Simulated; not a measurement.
**C2H8OSi2: geometry optimisation**

Aim: relax C2H8OSi2 at this level.

The runs use an electronic-structure code; RKS PBE0-D4/def2-SVP.

## (1) The system as given

SMILES `C[SiH]1CO[SiH2]1`, 13 atoms, charge 0, spin multiplicity 1.

Atoms are counted from 1 here; the program's logs count them from 0.

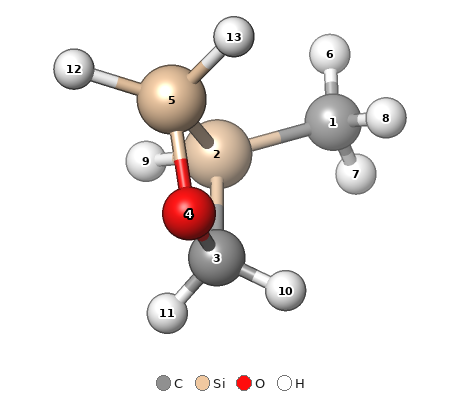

As it starts; carbon grey, silicon light orange, oxygen red, hydrogen white; atoms are numbered from 1 in the order of the file.

Coordinates:

```
atom    x (Å)    y (Å)    z (Å)
  C1  -2.0183   0.0664   0.2833
 Si2  -0.2237  -0.4570   0.5702
  C3   0.8122  -0.8675  -1.0304
  O4   1.8252   0.1721  -1.0051
 Si5   1.5230   1.0976   0.4085
  H6  -2.4583   0.4893   1.2092
  H7  -2.6384  -0.8017  -0.0219
  H8  -2.0790   0.8364  -0.5114
  H9  -0.1530  -1.5198   1.6388
 H10   0.2194  -0.8014  -1.9717
 H11   1.2920  -1.8723  -1.0150
 H12   2.6862   1.0784   1.3686
 H13   1.2328   2.5447   0.0916
```

## (2) Relaxation

The input, input.yaml:

```yaml
crystal:
  periodic: [false, false, false]
  atoms:
    - { symbol: C, position_ang: [-2.018266, 0.066381, 0.283308] }
    - { symbol: Si, position_ang: [-0.223697, -0.456962, 0.570195] }
    - { symbol: C, position_ang: [0.812191, -0.867492, -1.030433] }
    - { symbol: O, position_ang: [1.825175, 0.172077, -1.005053] }
    - { symbol: Si, position_ang: [1.522993, 1.097595, 0.408514] }
    - { symbol: H, position_ang: [-2.458263, 0.489298, 1.209227] }
    - { symbol: H, position_ang: [-2.638357, -0.801664, -0.021879] }
    - { symbol: H, position_ang: [-2.079049, 0.836439, -0.511357] }
    - { symbol: H, position_ang: [-0.153038, -1.519808, 1.638816] }
    - { symbol: H, position_ang: [0.219371, -0.801406, -1.971674] }
    - { symbol: H, position_ang: [1.291965, -1.872329, -1.014981] }
    - { symbol: H, position_ang: [2.686237, 1.078425, 1.368564] }
    - { symbol: H, position_ang: [1.232837, 2.544746, 0.091553] }
basis:
  gaussian: { orbitals: def2-SVP }
hamiltonian:
  xc: pbe0
  dispersion: d4
output:
  forces: true
relax:
  f_tol: 0.003
  max_steps: 120
```

The run is started by

```sh
dft run input.yaml --threads 1 --pin off --max-ram 2560MiB --backend cpu --events-out ev --progress --plain --runs-dir out
```

The program printed:

```text
Warning: RAYON_NUM_THREADS=1 ignored (pool sized by the plan → 1); use --threads N
The last accepted step is kept in <dir> (removed where the run ends without a failure and the disk answers)
Engine: dft, aarch64-unknown-linux-gnu
Functional definition: PBE0
  parameter a = 0.25
  parameter kappa = 0.804
  parameter beta = 0.06672455060314922
  exchange = (1 - a)*pbe_x(kappa = kappa, mu = beta*pi^2/3) + a*exact_x
  correlation = pbe_c(beta = beta)
1251 factors; integrals over basis functions are off by at most 3.9e-4 eV
mean field evaluation 1: about -19980.2761 eV, gradient 5.6e1 eV
mean field evaluation 2: about -19972.0213 eV, gradient 8.3e1 eV
mean field evaluation 4: about -19987.1717 eV, gradient 3.6e0 eV
mean field evaluation 8: about -19987.2115 eV, gradient 4.3e-2 eV
mean field -19987.21148043 eV, -734.5164740874 hartree, gradient 2.1e-5 eV, S^2 0.000000; 0 other end points of the search recorded, 0 dependent functions left out
the calculation of the forces begins
reference -19987.21151079 eV, -734.5164752028 hartree; 28, 28 occupied and 90, 90 virtual orbitals, 1251 factors
relax step   1: F+E_penalty+E_count = -19987.46692768 eV  Δ(F+E_penalty+E_count) = +0.000e0 eV  max|allowed force component| = 4.683e-1 eV/Å  Δτ_max = 0.0000 Å  (24 SCF iters, accepted)
these checks for a lower state are left out or cut short: starts, cluster_reference, orbital_swaps, neighbouring_geometries, increment
1251 factors; integrals over basis functions are off by at most 3.8e-4 eV
mean field evaluation 16: about -19987.2177 eV, gradient 1.1e0 eV
mean field -19987.22971869 eV, -734.5171443309 hartree, gradient 6.9e-5 eV, S^2 0.000000; 0 other end points of the search recorded, 0 dependent functions left out
the calculation of the forces begins
reference -19987.22974895 eV, -734.5171454431 hartree; 28, 28 occupied and 90, 90 virtual orbitals, 1251 factors
relax step   2: F+E_penalty+E_count = -19987.48613285 eV  Δ(F+E_penalty+E_count) = -1.921e-2 eV  max|allowed force component| = 2.394e-1 eV/Å  Δτ_max = 0.0193 Å  (26 SCF iters, accepted)
these checks for a lower state are left out or cut short: starts, cluster_reference, orbital_swaps, neighbouring_geometries, increment
1251 factors; integrals over basis functions are off by at most 3.7e-4 eV
mean field -19987.23260054 eV, -734.5172502371 hartree, gradient 6.7e-5 eV, S^2 0.000000; 0 other end points of the search recorded, 0 dependent functions left out
the calculation of the forces begins
reference -19987.23263078 eV, -734.5172513484 hartree; 28, 28 occupied and 90, 90 virtual orbitals, 1251 factors
relax step   3: F+E_penalty+E_count = -19987.48934936 eV  Δ(F+E_penalty+E_count) = -3.217e-3 eV  max|allowed force component| = 3.930e-2 eV/Å  Δτ_max = 0.0079 Å  (25 SCF iters, accepted)
these checks for a lower state are left out or cut short: starts, cluster_reference, orbital_swaps, neighbouring_geometries, increment
1251 factors; integrals over basis functions are off by at most 3.7e-4 eV
mean field -19987.23270616 eV, -734.5172541183 hartree, gradient 1.3e-5 eV, S^2 0.000000; 0 other end points of the search recorded, 0 dependent functions left out
the calculation of the forces begins
reference -19987.23273639 eV, -734.5172552294 hartree; 28, 28 occupied and 90, 90 virtual orbitals, 1251 factors
relax step   4: F+E_penalty+E_count = -19987.48946213 eV  Δ(F+E_penalty+E_count) = -1.128e-4 eV  max|allowed force component| = 1.052e-2 eV/Å  Δτ_max = 0.0029 Å  (22 SCF iters, accepted)
these checks for a lower state are left out or cut short: starts, cluster_reference, orbital_swaps, neighbouring_geometries, increment
1251 factors; integrals over basis functions are off by at most 3.7e-4 eV
mean field evaluation 32: about -19987.2238 eV, gradient 1.1e-1 eV
mean field -19987.23277963 eV, -734.5172568183 hartree, gradient 3.6e-5 eV, S^2 0.000000; 0 other end points of the search recorded, 0 dependent functions left out
the calculation of the forces begins
reference -19987.23280986 eV, -734.5172579295 hartree; 28, 28 occupied and 90, 90 virtual orbitals, 1251 factors
relax step   5: F+E_penalty+E_count = -19987.48947677 eV  Δ(F+E_penalty+E_count) = -1.464e-5 eV  max|allowed force component| = 2.195e-3 eV/Å  Δτ_max = 0.0020 Å  (20 SCF iters, accepted)
1251 factors; integrals over basis functions are off by at most 3.7e-4 eV
mean field -19987.23277963 eV, -734.5172568183 hartree, gradient 3.6e-5 eV, S^2 0.000000; 1 other end points of the search recorded, 0 dependent functions left out
the calculation of the forces begins
reference -19987.23280986 eV, -734.5172579295 hartree; 28, 28 occupied and 90, 90 virtual orbitals, 1251 factors
Total energy: -19987.48950700 eV, -734.5266913754 hartree
Atom 0 at    -2.007600     0.064561     0.282053 Å, force    -0.001465     0.001431     0.001035 eV/Å
Atom 1 at    -0.223738    -0.453318     0.566966 Å, force    -0.000062    -0.000812    -0.001642 eV/Å
Atom 2 at     0.806958    -0.860437    -1.022997 Å, force     0.002195    -0.000023     0.000388 eV/Å
Atom 3 at     1.809180     0.166782    -0.988152 Å, force    -0.000428    -0.002128    -0.000483 eV/Å
Atom 4 at     1.517186     1.092412     0.404265 Å, force     0.001482     0.000649    -0.001002 eV/Å
Atom 5 at    -2.445321     0.482459     1.201795 Å, force    -0.000105    -0.000108     0.000005 eV/Å
Atom 6 at    -2.622267    -0.797116    -0.023007 Å, force     0.000908    -0.000344    -0.000031 eV/Å
Atom 7 at    -2.068389     0.830525    -0.505619 Å, force    -0.000444     0.000034    -0.000082 eV/Å
Atom 8 at    -0.150438    -1.508933     1.626724 Å, force     0.000669    -0.000100    -0.000322 eV/Å
Atom 9 at     0.223267    -0.790833    -1.958946 Å, force    -0.000793     0.001076     0.000625 eV/Å
Atom 10 at     1.282055    -1.857464    -1.009595 Å, force    -0.000549    -0.000254     0.000085 eV/Å
Atom 11 at     2.669679     1.070418     1.357665 Å, force    -0.000707     0.000278     0.001448 eV/Å
Atom 12 at     1.229528     2.526243     0.083649 Å, force    -0.000701     0.000300    -0.000024 eV/Å
Dipole moment:    -0.442857    -0.083473     0.153023 e Å
```

It took 38 s on 1 thread of Arm Neoverse V1, shared host; peak memory 0.27 GiB.

Energy and force along the way:

```
step  energy from step 1 (eV)  largest force component (eV/Å)
   1                   0.0000                          0.4683
   2                  -0.0192                          0.2394
   3                  -0.0224                          0.0393
   4                  -0.0225                          0.0105
   5                  -0.0225                          0.0022
```

Bonds that changed most:

```
   bond  before (Å)  after (Å)  change (Å)
 O4–Si5       1.716      1.697      -0.019
  C3–O4       1.452      1.436      -0.016
Si5–H12       1.508      1.496      -0.012
Si5–H13       1.510      1.497      -0.012
 Si2–C3       1.950      1.938      -0.012
 C1–Si2       1.891      1.879      -0.012
 Si2–H9       1.509      1.498      -0.011
Si2–Si5       2.344      2.334      -0.010
```

## (3) Summary of results

```
             quantity      value
        energy gained  0.0225 eV
root mean square move    0.016 Å
        dipole moment     2.29 D
```

In words: Bond lengths: C1–Si2 1.879 Å, C1–H6 1.101 Å, C1–H7 1.102 Å, C1–H8 1.100 Å, Si2–C3 1.938 Å, Si2–Si5 2.334 Å, Si2–H9 1.498 Å, C3–O4 1.436 Å, C3–H10 1.105 Å, C3–H11 1.105 Å, O4–Si5 1.697 Å, Si5–H12 1.496 Å, Si5–H13 1.497 Å. Angles: Si2–C1–H6 110.8°, Si2–C1–H7 110.9°, Si2–C1–H8 110.7°, H6–C1–H7 107.8°, H6–C1–H8 108.2°, H7–C1–H8 108.4°, C1–Si2–C3 116.0°, C1–Si2–Si5 121.0°, C1–Si2–H9 110.4°, C3–Si2–Si5 71.7°, C3–Si2–H9 114.0°, Si5–Si2–H9 118.7°, Si2–C3–O4 101.6°, Si2–C3–H10 113.6°, Si2–C3–H11 114.1°, O4–C3–H10 110.1°, O4–C3–H11 110.2°, H10–C3–H11 107.1° and more. No frequencies were computed here.
